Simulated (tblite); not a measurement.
C6H13FSi2: geometry relaxation

The run: geometry relaxation of C6H13FSi2. Method and program: GFN2-xTB geometry optimisation, gas phase (tblite 0.8.0).

It belongs to a series of runs on one base structure; here: H2 added to a C-C multiple bond.

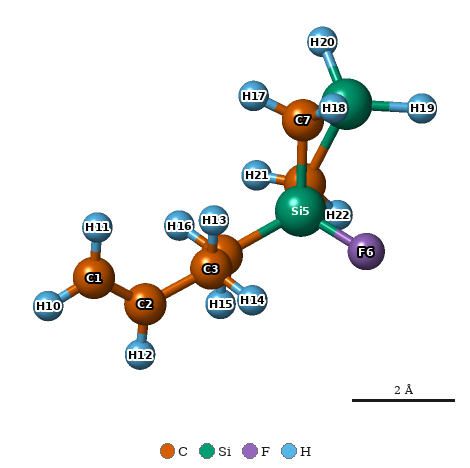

*The starting structure (ball-and-stick view, seen at a tilt; atoms are numbered from 1 in the order of the input).*

**The input**
```
{"job": {"kind": "relax", "xc": "GFN2-xTB", "basis": "xTB"}, "charge": 0, "multiplicity": 1}
C      3.811300    -0.927800    -0.707400
C      3.056600     0.183900    -0.563400
C      1.831600     0.247400     0.296900
C      0.587400     0.570300    -0.567800
Si    -0.998600     0.665800     0.361000
F     -0.983200     1.792900     1.477700
C     -1.612700    -0.976100     1.003700
Si    -3.340200    -0.363400     0.513200
C     -2.504700     0.788100    -0.747600
H      4.689300    -0.914700    -1.323100
H      3.541300    -1.862000    -0.221400
H      3.364300     1.090900    -1.056200
H      1.673300    -0.689700     0.848800
H      1.973300     1.030200     1.049000
H      0.749200     1.519400    -1.085300
H      0.493700    -0.200800    -1.329100
H     -1.282500    -1.846200     0.439200
H     -1.480100    -1.158300     2.076400
H     -4.048600     0.359000     1.603400
H     -4.168900    -1.418500    -0.122600
H     -2.396600     0.346900    -1.732300
H     -2.965700     1.782200    -0.831400
```

The first line tells a small driver script what to run in tblite; the rest is the geometry in Å.

Machine: 1 CPU thread, shared host.

Command:
```bash
OMP_NUM_THREADS=1 python <driver script> task.json out
```

**The program's output**
```
step      E/eV     max force
  0    -752.03066    2.030
  1    -752.13747    1.697
  2    -752.19174    0.469
  3    -752.22200    0.432
  4    -752.25191    0.426
  5    -752.26941    0.306
  6    -752.28784    0.218
  7    -752.29621    0.194
  8    -752.30171    0.179
  9    -752.30753    0.187
 10    -752.31521    0.222
 11    -752.32328    0.214
 12    -752.33044    0.241
 13    -752.33626    0.202
 14    -752.34159    0.144
 15    -752.34652    0.129
 16    -752.35024    0.120
 17    -752.35314    0.132
 18    -752.35617    0.134
 19    -752.35964    0.137
 20    -752.36310    0.142
 21    -752.36594    0.121
 22    -752.36817    0.106
 23    -752.37002    0.116
 24    -752.37144    0.072
 25    -752.37247    0.078
 26    -752.37345    0.067
 27    -752.37473    0.109
 28    -752.37631    0.117
 29    -752.37772    0.081
 30    -752.37866    0.077
 31    -752.37934    0.064
 32    -752.38005    0.085
 33    -752.38075    0.074
 34    -752.38129    0.042
 35    -752.38171    0.053
 36    -752.38215    0.051
 37    -752.38275    0.061
 38    -752.38349    0.065
 39    -752.38427    0.052
 40    -752.38498    0.064
 41    -752.38563    0.057
 42    -752.38627    0.047
 43    -752.38694    0.052
 44    -752.38766    0.068
 45    -752.38839    0.068
 46    -752.38906    0.058
 47    -752.38966    0.045
 48    -752.39027    0.058
 49    -752.39098    0.072
 50    -752.39176    0.073
 51    -752.39244    0.053
 52    -752.39293    0.047
 53    -752.39332    0.039
 54    -752.39366    0.046
 55    -752.39400    0.040
 56    -752.39431    0.037
 57    -752.39461    0.042
 58    -752.39491    0.038
 59    -752.39522    0.047
 60    -752.39549    0.038
 61    -752.39571    0.036
 62    -752.39591    0.033
 63    -752.39614    0.042
 64    -752.39643    0.052
 65    -752.39674    0.045
 66    -752.39697    0.035
 67    -752.39712    0.032
 68    -752.39723    0.024
 69    -752.39733    0.023
 70    -752.39741    0.022
 71    -752.39749    0.019
 72    -752.39757    0.021
 73    -752.39768    0.023
 74    -752.39782    0.028
 75    -752.39798    0.026
 76    -752.39809    0.019
 77    -752.39816    0.017
 78    -752.39822    0.022
 79    -752.39830    0.022
 80    -752.39839    0.025
 81    -752.39848    0.024
 82    -752.39857    0.025
 83    -752.39865    0.029
 84    -752.39875    0.022
 85    -752.39883    0.020
 86    -752.39891    0.018
 87    -752.39897    0.021
 88    -752.39905    0.023
 89    -752.39913    0.022
 90    -752.39924    0.022
 91    -752.39935    0.031
 92    -752.39946    0.035
 93    -752.39959    0.034
 94    -752.39978    0.035
 95    -752.40002    0.036
 96    -752.40028    0.038
 97    -752.40044    0.026
 98    -752.40053    0.019
 99    -752.40059    0.017
100    -752.40064    0.013
101    -752.40068    0.014
102    -752.40072    0.015
103    -752.40075    0.011
104    -752.40077    0.012
105    -752.40080    0.010
106    -752.40081    0.006
```

**Trajectory as extended XYZ (Å, eV, eV/Å), 5 of the 107 frames kept, from step=0 to step=106**
```
22
Properties=species:S:1:pos:R:3:forces:R:3 step=0 energy=-752.03066
C     3.8113   -0.9278   -0.7074   -1.1810   1.2490   0.2840
C     3.0566    0.1839   -0.5634    0.9420  -1.7810   0.2520
C     1.8316    0.2474    0.2969   -0.1810   0.1320  -0.2050
C     0.5874    0.5703   -0.5678    1.3180   0.1640  -0.1350
Si   -0.9986    0.6658    0.3610    0.5130  -0.3760  -0.6560
F    -0.9832    1.7929    1.4777   -0.0040   0.6980   0.7170
C    -1.6127   -0.9761    1.0037   -0.2350  -0.4210   1.0790
Si   -3.3402   -0.3634    0.5132   -1.2600  -0.6640  -0.1280
C    -2.5047    0.7881   -0.7476   -0.8520   0.8310   0.1030
H     4.6893   -0.9147   -1.3231    0.0910  -0.1140  -0.0470
H     3.5413   -1.8620   -0.2214    0.1330   0.3150  -0.1630
H     3.3643    1.0909   -1.0562   -0.1160   0.1270  -0.0470
H     1.6733   -0.6897    0.8488    0.0810   0.1340  -0.3050
H     1.9733    1.0302    1.0490   -0.1080   0.0620  -0.0960
H     0.7492    1.5194   -1.0853    0.1660  -0.1120  -0.0530
H     0.4937   -0.2008   -1.3291    0.0980   0.0040  -0.1160
H    -1.2825   -1.8462    0.4392   -0.0010   0.1380   0.1930
H    -1.4801   -1.1583    2.0764    0.0650  -0.1720  -0.3540
H    -4.0486    0.3590    1.6034    0.2560  -0.2440  -0.3750
H    -4.1689   -1.4185   -0.1226    0.0870   0.2670   0.2240
H    -2.3966    0.3469   -1.7323    0.0010   0.1530   0.0460
H    -2.9657    1.7822   -0.8314    0.1890  -0.3890  -0.2190
22
Properties=species:S:1:pos:R:3:forces:R:3 step=26 energy=-752.37345
C     3.8438   -0.9267   -0.7009   -0.0010   0.0190   0.0050
C     3.1451    0.1806   -0.5278    0.0030  -0.0370  -0.0220
C     1.8861    0.2685    0.2766    0.0610  -0.0100  -0.0010
C     0.7001    0.5871   -0.6440    0.0630  -0.0210  -0.0060
Si   -0.9647    0.5981    0.2535    0.0600   0.0100  -0.0030
F    -0.8128    1.7640    1.3837   -0.0580  -0.0100   0.0010
C    -1.7045   -0.9593    1.0715    0.0150   0.0130  -0.0010
Si   -3.4637   -0.4436    0.4954    0.0170   0.0200   0.0020
C    -2.6170    0.8155   -0.6814    0.0270  -0.0050   0.0130
H     4.7247   -0.9621   -1.3207   -0.0030   0.0280   0.0330
H     3.5674   -1.8528   -0.2215   -0.0160   0.0240  -0.0150
H     3.4462    1.0971   -1.0226   -0.0230  -0.0350   0.0270
H     1.7180   -0.6761    0.7979   -0.0350   0.0100  -0.0310
H     1.9836    1.0553    1.0286   -0.0420   0.0060  -0.0220
H     0.8676    1.5640   -1.1009    0.0000  -0.0160  -0.0270
H     0.6910   -0.1415   -1.4544   -0.0250  -0.0030  -0.0240
H    -1.3678   -1.8861    0.6147   -0.0020  -0.0070   0.0070
H    -1.5465   -1.0611    2.1396   -0.0330   0.0110   0.0350
H    -4.2359    0.2051    1.5518   -0.0060   0.0230   0.0300
H    -4.2691   -1.4871   -0.1359    0.0170  -0.0400  -0.0510
H    -2.5724    0.4627   -1.7086   -0.0020   0.0140   0.0080
H    -3.0296    1.8180   -0.7133   -0.0140   0.0060   0.0430
22
Properties=species:S:1:pos:R:3:forces:R:3 step=53 energy=-752.39332
C     3.8784   -0.9146   -0.6750   -0.0020   0.0100  -0.0120
C     3.1487    0.1761   -0.5292    0.0170  -0.0240   0.0100
C     1.8541    0.2240    0.2170    0.0250  -0.0050  -0.0110
C     0.6784    0.5307   -0.7180   -0.0030   0.0050   0.0160
Si   -0.9527    0.6093    0.2380   -0.0170   0.0010   0.0170
F    -0.7475    1.7759    1.3604    0.0010   0.0120  -0.0200
C    -1.6945   -0.9143    1.1150    0.0030  -0.0080   0.0140
Si   -3.4489   -0.4774    0.4648    0.0210   0.0260  -0.0100
C    -2.6312    0.8734   -0.6286   -0.0060   0.0040  -0.0020
H     4.8080   -0.9196   -1.2191   -0.0150   0.0140  -0.0150
H     3.5760   -1.8578   -0.2471    0.0110   0.0290   0.0070
H     3.4665    1.1125   -0.9724   -0.0140  -0.0360   0.0040
H     1.6858   -0.7330    0.7153   -0.0120   0.0300   0.0080
H     1.9068    1.0048    0.9805   -0.0060  -0.0320  -0.0030
H     0.8560    1.4861   -1.2140    0.0180  -0.0080  -0.0110
H     0.6358   -0.2272   -1.5004    0.0030   0.0050   0.0130
H    -1.3181   -1.8717    0.7678   -0.0030  -0.0100  -0.0070
H    -1.5899   -0.9083    2.1952    0.0020  -0.0180   0.0250
H    -4.3125    0.0852    1.5020   -0.0150  -0.0130  -0.0010
H    -4.1353   -1.5483   -0.2596    0.0210   0.0060  -0.0080
H    -2.6285    0.6431   -1.6898   -0.0180   0.0080   0.0010
H    -3.0458    1.8705   -0.5215   -0.0090   0.0060  -0.0150
22
Properties=species:S:1:pos:R:3:forces:R:3 step=80 energy=-752.39839
C     3.8972   -0.9089   -0.6800   -0.0040  -0.0030  -0.0080
C     3.1341    0.1585   -0.5382    0.0130  -0.0040   0.0000
C     1.8470    0.1893    0.2203    0.0170  -0.0060   0.0020
C     0.6696    0.4990   -0.7110    0.0030   0.0100   0.0020
Si   -0.9553    0.6401    0.2483   -0.0160   0.0050   0.0040
F    -0.7279    1.8366    1.3338    0.0090  -0.0030   0.0040
C    -1.6919   -0.8785    1.1390    0.0070  -0.0020   0.0080
Si   -3.4389   -0.4861    0.4427    0.0010  -0.0020  -0.0090
C    -2.6397    0.9099   -0.6070   -0.0180  -0.0050  -0.0030
H     4.8139   -0.8884   -1.2452   -0.0100   0.0000   0.0030
H     3.6371   -1.8533   -0.2293    0.0070   0.0070   0.0040
H     3.4146    1.0947   -1.0050    0.0020  -0.0030  -0.0040
H     1.6838   -0.7695    0.7147   -0.0040  -0.0080   0.0050
H     1.9006    0.9631    0.9903    0.0010   0.0010  -0.0050
H     0.8728    1.4337   -1.2348   -0.0120   0.0190  -0.0120
H     0.6046   -0.2782   -1.4723   -0.0030  -0.0010   0.0010
H    -1.2915   -1.8340    0.8121   -0.0080  -0.0020   0.0010
H    -1.6071   -0.8590    2.2213   -0.0120   0.0020   0.0060
H    -4.3775   -0.0018    1.4538    0.0020   0.0070   0.0000
H    -4.0400   -1.5691   -0.3375    0.0070  -0.0030  -0.0080
H    -2.6508    0.7234   -1.6769    0.0090  -0.0020   0.0080
H    -3.0650    1.8978   -0.4577    0.0100  -0.0060   0.0010
22
Properties=species:S:1:pos:R:3:forces:R:3 step=106 energy=-752.40081
C     3.9104   -0.9129   -0.6940   -0.0030   0.0020  -0.0010
C     3.1224    0.1399   -0.5826    0.0040  -0.0020   0.0000
C     1.8542    0.1773    0.2071    0.0040   0.0020   0.0000
C     0.6548    0.4997   -0.6908    0.0010  -0.0010   0.0000
Si   -0.9538    0.6495    0.2952   -0.0030   0.0000   0.0020
F    -0.7033    1.8465    1.3752   -0.0010  -0.0010   0.0030
C    -1.7156   -0.8572    1.1863    0.0020   0.0010  -0.0010
Si   -3.4334   -0.5067    0.3989    0.0010  -0.0010  -0.0010
C    -2.6224    0.9255   -0.5886   -0.0040  -0.0010   0.0010
H     4.8133   -0.8927   -1.2807   -0.0040  -0.0040  -0.0010
H     3.6887   -1.8419   -0.1937   -0.0020   0.0040  -0.0010
H     3.3684    1.0603   -1.0978    0.0020  -0.0030   0.0000
H     1.6970   -0.7807    0.7058    0.0000   0.0010  -0.0010
H     1.9345    0.9497    0.9765   -0.0020   0.0020   0.0010
H     0.8475    1.4377   -1.2143    0.0010   0.0010   0.0000
H     0.5659   -0.2714   -1.4562    0.0020  -0.0050   0.0010
H    -1.2893   -1.8190    0.9165    0.0010  -0.0010  -0.0020
H    -1.6905   -0.7983    2.2705    0.0010   0.0020   0.0010
H    -4.4459   -0.0688    1.3585   -0.0030   0.0010   0.0030
H    -3.9468   -1.5974   -0.4318    0.0030  -0.0020  -0.0030
H    -2.6064    0.7767   -1.6640    0.0000   0.0010  -0.0010
H    -3.0604    1.9035   -0.4148   -0.0010   0.0030  -0.0010
```

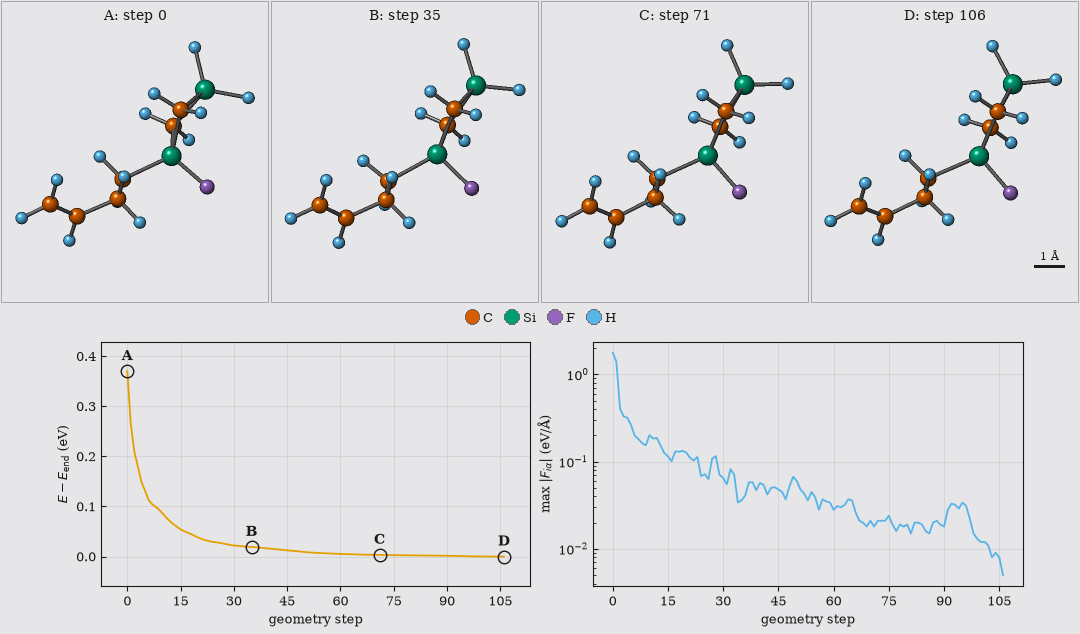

*Frames of the relaxation (ball-and-stick view, seen at a tilt) above the curves, on which the letters mark them (steps are counted from 0).*

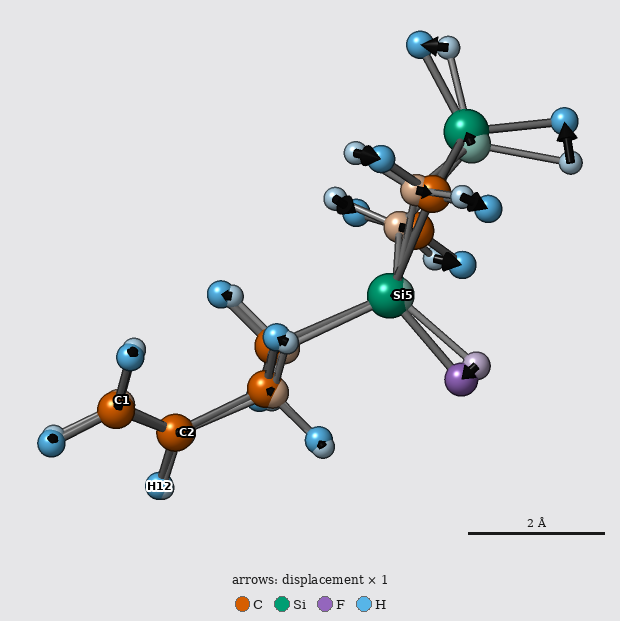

*Start (faint) and end (solid) with the displacements as black arrows, at true length (ball-and-stick view, seen at a tilt). The two geometries are laid on each other by the best rigid fit.*

H19 moves most after the best rigid fit: 0.63 Å. By element the largest moves are H 0.63 Å, F 0.30 Å, C 0.24 Å, Si 0.20 Å. Distances before and after: C4–Si5 1.840 → 1.893 Å, Si5–F6 1.587 → 1.632 Å, Si5–C7 1.867 → 1.909 Å, C1–C2 1.351 → 1.320 Å. Among the angles that change: C4–Si5–C9 113.4° → 120.9°, C4–Si5–C7 114.3° → 121.3°, C4–Si5–F6 112.6° → 105.8°. After 106 geometry steps the energy has fallen by 0.370 eV. Largest force component: 1.8 eV/Å at the start, 0.005 eV/Å at the end. (Atoms are counted from 1 in the order of the input.)

**Results in brief**

| quantity | value |
| --- | --- |
| outcome | converged |
| total energy | −752.4008 eV |
| wall time | 7.6 s (CPU time 3.7 s; the host was busy) |
| peak memory | 0.18 GiB |

Hardware: one thread of Intel Xeon at 2.5 GHz. The machine was shared with other jobs.
